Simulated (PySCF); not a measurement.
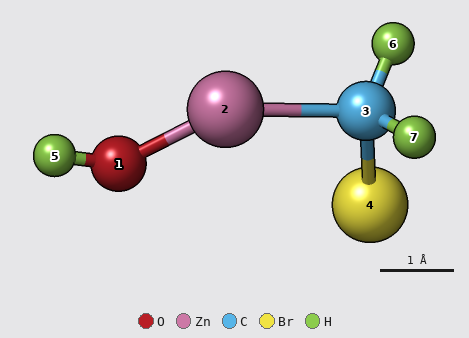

The structure as given in the input (ball-and-stick view, seen at a tilt; atoms are numbered from 1 in the order of the input). Sticks mark near contacts. Bond lengths as drawn: Br–C 1.94 Å, C–H 1.08 Å, C–Zn 2.01 Å, H–O 0.95 Å and O–Zn 1.72 Å.

**Energy and gradient calculation of CH₃BrOZn**

The run: energy and gradient calculation of CH₃BrOZn. Method and program: MP2/3-21G, RHF (PySCF 2.14.0).

The geometry comes from this level: GFN2-xTB. Figures and captions count atoms from 1; the log counts them from 0 in places.

The input (job.py)
```python
# [OH][Zn][CH2]Br
from pyscf import gto, mp

mol = gto.M(
    atom='start.xyz',
    verbose=4,
    charge=0,
    max_memory=1860,
    spin=0,
    basis='3-21g',
)

mf = mol.RHF()
mf.conv_tol = 1e-10
mf.kernel()
if not mf.converged:
    mf = mf.newton().run(mf.mo_coeff, mf.mo_occ)

pt = mp.MP2(mf, frozen=16).run()
e_final = pt.e_tot
print('E = %.10f Eh' % e_final)
grad = pt.nuc_grad_method().kernel()
dip = mf.dip_moment()
pop, q = mf.mulliken_pop()
```

File start.xyz
```
7

O     -1.814170     1.000530    -0.858760
Zn    -0.147180     0.802510    -0.479030
C      1.060300    -0.501000     0.456750
Br    -0.165550    -1.885680     1.045440
H     -2.268120     1.691100    -1.333110
H      1.790100    -0.987980    -0.179720
H      1.544630    -0.119480     1.348420
```

Run on 1 thread of Intel Xeon @ 2.70GHz, 189 GiB of memory available, shared host.

Command:
```bash
OMP_NUM_THREADS=1 python job.py
```

Log
```
PySCF version 2.14.0

[INPUT] num. atoms = 7
[INPUT] num. electrons = 82
[INPUT] charge = 0
[INPUT] spin (= nelec alpha-beta = 2S) = 0
[INPUT] symmetry False subgroup None
[INPUT] Mole.unit = angstrom
[INPUT] Symbol           X                Y                Z      unit          X                Y                Z       unit  Magmom
[INPUT]  1 O     -1.814170000000   1.000530000000  -0.858760000000 AA   -3.428284443402   1.890727679411  -1.622821206731 Bohr   0.0
[INPUT]  2 Zn    -0.147180000000   0.802510000000  -0.479030000000 AA   -0.278129891013   1.516524112225  -0.905235505450 Bohr   0.0
[INPUT]  3 C      1.060300000000  -0.501000000000   0.456750000000 AA    2.003676609876  -0.946752788407   0.863132407395 Bohr   0.0
[INPUT]  4 Br    -0.165550000000  -1.885680000000   1.045440000000 AA   -0.312844159922  -3.563418758570   1.975595279665 Bohr   0.0
[INPUT]  5 H     -2.268120000000   1.691100000000  -1.333110000000 AA   -4.286125617649   3.195715849252  -2.519212793919 Bohr   0.0
[INPUT]  6 H      1.790100000000  -0.987980000000  -0.179720000000 AA    3.382798735584  -1.867011616548  -0.339621579107 Bohr   0.0
[INPUT]  7 H      1.544630000000  -0.119480000000   1.348420000000 AA    2.918927663787  -0.225784477363   2.548144500886 Bohr   0.0

nuclear repulsion = 455.037932795778
number of shells = 37
number of NR pGTOs = 147
number of NR cGTOs = 73
basis = 3-21g
ecp = {}

******** <class 'pyscf.scf.hf.RHF'> ********
method = RHF
initial guess = minao
damping factor = 0
level_shift factor = 0
DIIS = <class 'pyscf.scf.diis.CDIIS'>
diis_start_cycle = 1
diis_space = 8
diis_damp = 0
SCF conv_tol = 1e-10
SCF conv_tol_grad = None
SCF max_cycles = 50
direct_scf = True
direct_scf_tol = 1e-13
Set gradient conv threshold to 1e-05
Initial guess from minao.
init E= -4438.8503017017
  HOMO = -0.328710896954041  LUMO = -0.092091903174909  gap/eV = 6.43873
cycle= 1 E= -4442.7697690599  delta_E= -3.92  |g|= 0.71  |ddm|=  2.4
  HOMO = -0.288038252532806  LUMO = 0.0206629234149158  gap/eV = 8.40019
cycle= 2 E= -4442.85308367146  delta_E= -0.0833  |g|= 0.514  |ddm|= 1.02
  HOMO = -0.336853941769199  LUMO = 0.0288829437154119  gap/eV = 9.95221
cycle= 3 E= -4442.90107656165  delta_E= -0.048  |g|= 0.0474  |ddm|= 0.327
  HOMO = -0.34183939328684  LUMO = 0.0310770417385706  gap/eV = 10.14757
cycle= 4 E= -4442.90235446281  delta_E= -0.00128  |g|= 0.0184  |ddm|= 0.105
  HOMO = -0.341617585685535  LUMO = 0.0302901210543496  gap/eV = 10.12012
cycle= 5 E= -4442.90249057179  delta_E= -0.000136  |g|= 0.0065  |ddm|= 0.0255
  HOMO = -0.340934567566293  LUMO = 0.0300797464301192  gap/eV = 10.09581
cycle= 6 E= -4442.90251924118  delta_E= -2.87e-05  |g|= 0.00177  |ddm|= 0.0163
  HOMO = -0.341091798119862  LUMO = 0.0300012731166364  gap/eV = 10.09796
cycle= 7 E= -4442.90252230926  delta_E= -3.07e-06  |g|= 0.000748  |ddm|= 0.00531
  HOMO = -0.341103211292505  LUMO = 0.0299375603227601  gap/eV = 10.09653
cycle= 8 E= -4442.90252270793  delta_E= -3.99e-07  |g|= 0.000231  |ddm|= 0.00195
  HOMO = -0.341058122407543  LUMO = 0.0299363469485439  gap/eV = 10.09527
cycle= 9 E= -4442.90252275505  delta_E= -4.71e-08  |g|= 6.63e-05  |ddm|= 0.000686
  HOMO = -0.341063938092376  LUMO = 0.0299389090009656  gap/eV = 10.09550
cycle= 10 E= -4442.90252275908  delta_E= -4.03e-09  |g|= 1.73e-05  |ddm|= 0.000188
  HOMO = -0.34106157552564  LUMO = 0.0299400985233751  gap/eV = 10.09547
cycle= 11 E= -4442.9025227594  delta_E= -3.2e-10  |g|= 3.71e-06  |ddm|= 5.75e-05
  HOMO = -0.341061631426649  LUMO = 0.0299403844411668  gap/eV = 10.09548
cycle= 12 E= -4442.9025227594  delta_E= -3.64e-12  |g|= 1.56e-06  |ddm|= 9.37e-06
  HOMO = -0.341061622177553  LUMO = 0.0299404178720781  gap/eV = 10.09548
```

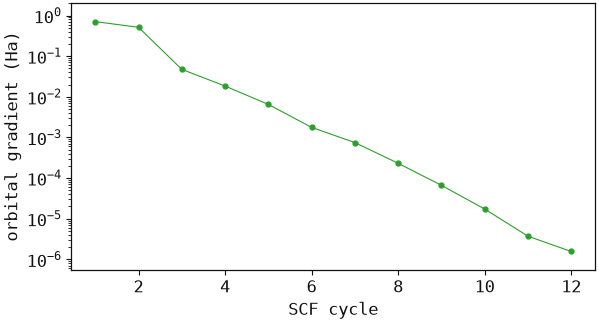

Convergence of the self-consistent field: orbital gradient against the SCF cycle. The residual falls at every step.

```
Extra cycle  E= -4442.90252275943  delta_E= -2.91e-11  |g|= 9.69e-07  |ddm|= 2.53e-06
converged SCF energy = -4442.90252275943

******** <class 'pyscf.mp.mp2.RMP2'> ********
nocc = 25, nmo = 57
frozen orbitals 16
E(RMP2) = -4443.37870110071  E_corr = -0.476178341278514
E(SCS-RMP2) = -4443.35607685357  E_corr = -0.453554094140501
E_corr(same-spin) = -0.135992210069673
E_corr(oppo-spin) = -0.340186131208842
E = -4443.3787011007 Eh
--------------- RMP2 gradients ---------------
         x                y                z
0 O    -0.0170147249     0.0084868596    -0.0077232081
1 Zn    -0.0094421106     0.0295984419    -0.0184033004
2 C    -0.0052555419    -0.0416604441     0.0227803460
3 Br     0.0213827291     0.0228664559    -0.0095845719
4 H     0.0179952425    -0.0183769844     0.0135457677
5 H    -0.0039639699    -0.0002308876     0.0001338156
6 H    -0.0037016243    -0.0006834413    -0.0007488489
----------------------------------------------
Dipole moment(X, Y, Z, Debye):  2.48931,  4.22403, -2.02135
 ** Mulliken pop  **
pop of  0 O 1s            1.98513
pop of  0 O 2s            0.40829
pop of  0 O 3s            1.47548
pop of  0 O 2px           0.66734
pop of  0 O 2py           0.68506
pop of  0 O 2pz           0.74235
pop of  0 O 3px           0.92272
pop of  0 O 3py           0.94231
pop of  0 O 3pz           1.02131
pop of  1 Zn 1s           1.99989
pop of  1 Zn 2s           1.99895
pop of  1 Zn 3s           1.99588
pop of  1 Zn 4s           0.60492
pop of  1 Zn 5s           0.04119
pop of  1 Zn 2px          1.99935
pop of  1 Zn 2py          1.99924
pop of  1 Zn 2pz          1.99926
pop of  1 Zn 3px          1.99303
pop of  1 Zn 3py          1.98966
pop of  1 Zn 3pz          1.98970
pop of  1 Zn 4px          0.24385
pop of  1 Zn 4py          0.14153
pop of  1 Zn 4pz          0.13351
pop of  1 Zn 5px          0.03592
pop of  1 Zn 5py          0.03459
pop of  1 Zn 5pz          0.03704
pop of  1 Zn 3dxy         1.00617
pop of  1 Zn 3dyz         1.01821
pop of  1 Zn 3dz^2        1.01761
pop of  1 Zn 3dxz         1.01213
pop of  1 Zn 3dx2-y2      0.99733
pop of  1 Zn 4dxy         0.95169
pop of  1 Zn 4dyz         0.96141
pop of  1 Zn 4dz^2        0.95956
pop of  1 Zn 4dxz         0.95359
pop of  1 Zn 4dx2-y2      0.94647
pop of  2 C 1s            1.98818
pop of  2 C 2s            0.33418
pop of  2 C 3s            1.25949
pop of  2 C 2px           0.49425
pop of  2 C 2py           0.46030
pop of  2 C 2pz           0.54349
pop of  2 C 3px           0.63177
pop of  2 C 3py           0.65790
pop of  2 C 3pz           0.65578
pop of  3 Br 1s           1.99982
pop of  3 Br 2s           1.99692
pop of  3 Br 3s           2.00131
pop of  3 Br 4s           0.76458
pop of  3 Br 5s           1.19278
pop of  3 Br 2px          1.99658
pop of  3 Br 2py          1.99645
pop of  3 Br 2pz          1.99679
pop of  3 Br 3px          1.99063
pop of  3 Br 3py          1.98993
pop of  3 Br 3pz          1.99194
pop of  3 Br 4px          0.75830
pop of  3 Br 4py          0.71539
pop of  3 Br 4pz          0.82411
pop of  3 Br 5px          0.87327
pop of  3 Br 5py          0.80873
pop of  3 Br 5pz          1.07877
pop of  3 Br 3dxy         1.99760
pop of  3 Br 3dyz         1.99930
pop of  3 Br 3dz^2        1.99930
pop of  3 Br 3dxz         1.99938
pop of  3 Br 3dx2-y2      1.99950
pop of  4 H 1s            0.43384
pop of  4 H 2s            0.18677
pop of  5 H 1s            0.46397
pop of  5 H 2s            0.27150
pop of  6 H 1s            0.46387
pop of  6 H 2s            0.27164
 ** Mulliken atomic charges  **
charge of    0O =     -0.84999
charge of    1Zn =      0.93830
charge of    2C =     -1.02534
charge of    3Br =      0.02862
charge of    4H =      0.37939
charge of    5H =      0.26453
charge of    6H =      0.26450
```

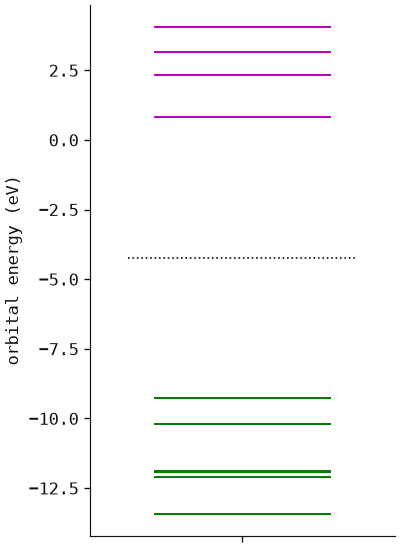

Orbital energies near the frontier (SCF reference); the dotted line parts filled from empty levels, and levels within 0.02 eV of each other stand side by side. Highest filled −9.28 eV, lowest empty 0.81 eV, 10.09 eV apart.

Results in brief

```json
{"quantity": "outcome", "value": "converged"}
{"quantity": "total energy", "value": "−4443.378701 hartree"}
{"quantity": "SCF energy", "value": "−4442.902523 hartree"}
{"quantity": "correlation energy", "value": "−0.476178 hartree"}
{"quantity": "basis functions", "value": "73"}
{"quantity": "largest force", "value": "2.457 eV/Å"}
{"quantity": "HOMO of the SCF reference", "value": "−9.28 eV"}
{"quantity": "LUMO of the SCF reference", "value": "0.81 eV"}
{"quantity": "wall time", "value": "10 s"}
{"quantity": "peak memory", "value": "0.47 GiB"}
```
